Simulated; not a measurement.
# AsH5PSn (doublet): what the fields show

```xyz
8

As    2.0772   -0.9083    1.4477
P    -1.4194   -1.6338    1.1603
Sn    0.0990    0.3886    0.0302
H    -1.4683   -1.7394    2.5776
H    -1.0682   -2.9843    0.8866
H    -2.8144   -1.7330    0.9033
H     3.0407   -0.8853    0.2577
H     2.6353    0.4052    2.0028
```

Geometry: B3LYP-D3(BJ)/def2-SVP; core potentials replace the inner electrons of Sn.

Computed with isolated molecule in a Gaussian basis; Kohn-Sham density functional theory, functional PBE0.

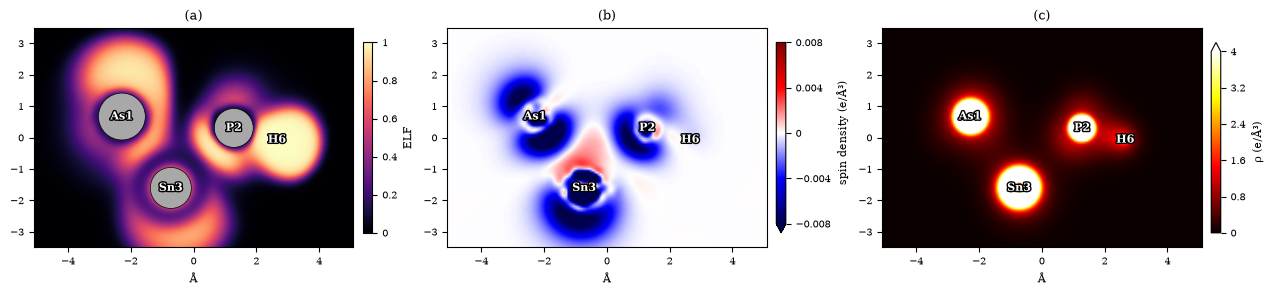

Figure 1. (a) ELF; (b) spin density; (c) electron density on the plane of atoms Sn3, P2 and H6. Grey discs cover the atomic cores in the ELF map.

### Describe what can be read from this map.

- Atoms in the plane: As, P, Sn and H.
- Sn–As (2.76 Å): ρ at the midpoint is about 0.38 e/Å³; the ELF peaks at about 0.80 in the valence shell of As, 1.2 Å from its nucleus, and drops to about 0.20 between the two atoms.
- Sn–P (2.77 Å): the density is about 0.31 e/Å³ at the midpoint; the ELF peaks at about 0.95 in the valence shell of P, 1.0 Å from its nucleus, and drops to about 0.15 between the two atoms.
- P–H (1.42 Å): ρ at the midpoint is about 1.1 e/Å³; the ELF climbs to about 1 towards the hydrogen, as it does in any bond to H.
- The unpaired spin (1 electron) lies mostly on Sn3 (about 0.9) and P2 (about 0.1), in electrons by Hirshfeld's partition.

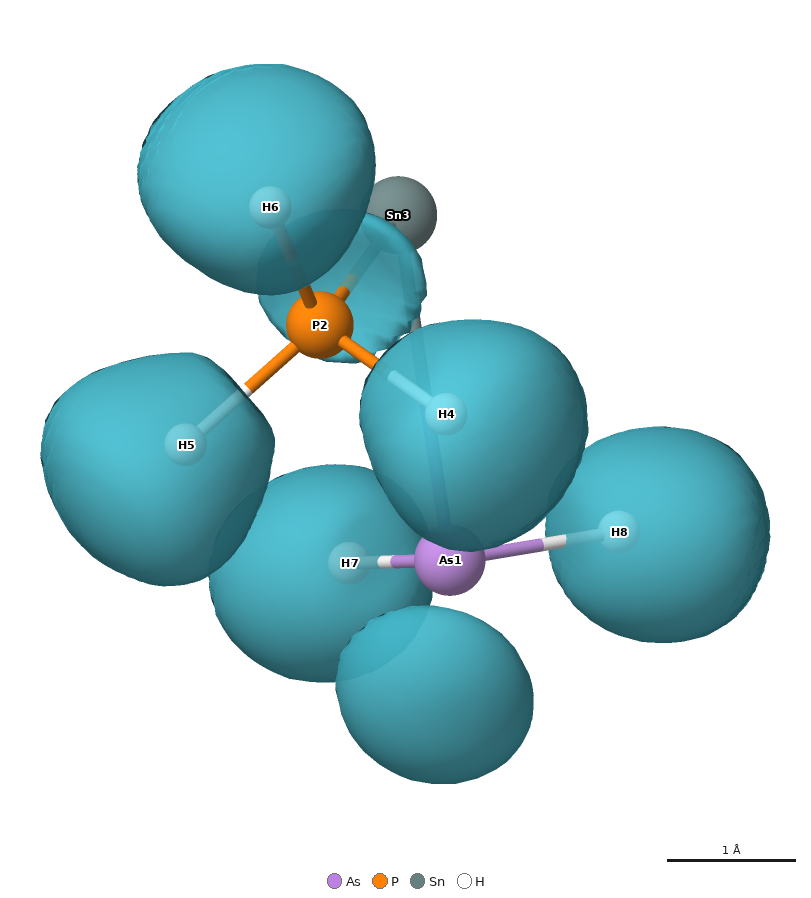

Figure 2. Isosurface of the electron localisation function at 0.9 (cyan), seen at an oblique angle. Only the valence region is drawn (cores and ρ < 0.01 e/Å³ removed).

### Identify the bonds, lone pairs and shells in this picture.

The ELF exceeds this value in five regions around hydrogen nuclei, one lobe of the valence shell of P pointing towards Sn (polar bonds) and one lobe on As, pointing away from the bonds (non-bonding electrons).

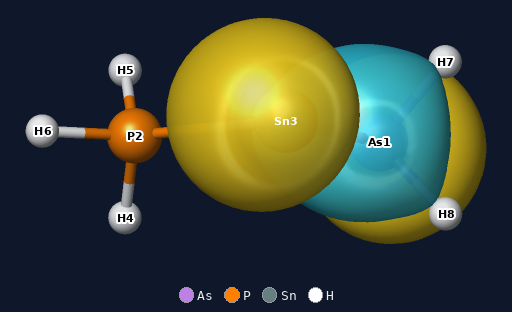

Figure 3. The HOMO (β) at ±0.1 Å⁻³ᐟ² (yellow and cyan are the two phases), seen from one side.

### What is the character of this orbital?

Its weight (Hirshfeld) is mainly on As1 (about 55 %) and Sn3 (about 40 %). Its energy is −5.85 eV.

Time and hardware: the run behind this (8 atoms in its input) took 12 s of wall time on 2 threads of Arm Neoverse V2. Command: `dft run input.yaml --threads 2 --pin off --max-ram 4350MiB --events-out events.jsonl --progress --plain --runs-dir runs`. The host was shared, and the program was a development build.
